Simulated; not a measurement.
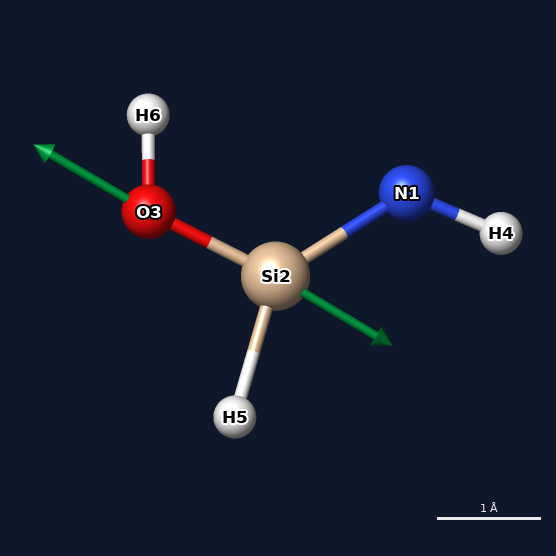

Arrows show the forces on the atoms, 0.07 Å of arrow for 1 eV/Å; forces under a tenth of the largest aren't drawn. Level of theory: r2SCAN-D4/def2-TZVPP.

Question: Along which bond is the force strongest?

Answer: Si2–O3, now 1.394 Å: the forces push its atoms apart, so a first step downhill lengthens it.

List the force components in the frame of the picture (x right, y up, z towards the viewer), in eV/Å.

| atom | Fx | Fy | Fz |
| --- | --- | --- | --- |
| N1 | 0.47 | −0.03 | −0.10 |
| Si2 | 12.58 | −7.50 | −1.23 |
| O3 | −13.12 | 7.66 | 1.32 |
| H4 | 0.04 | 0.05 | −0.02 |
| H5 | 0.58 | −0.41 | −0.04 |
| H6 | −0.55 | 0.23 | 0.07 |

The r2SCAN-D4/def2-TZVPP run behind this (6 atoms in its input) needed 2.5 s (wall time) on 2 threads (processor not recorded). The program was a development build.
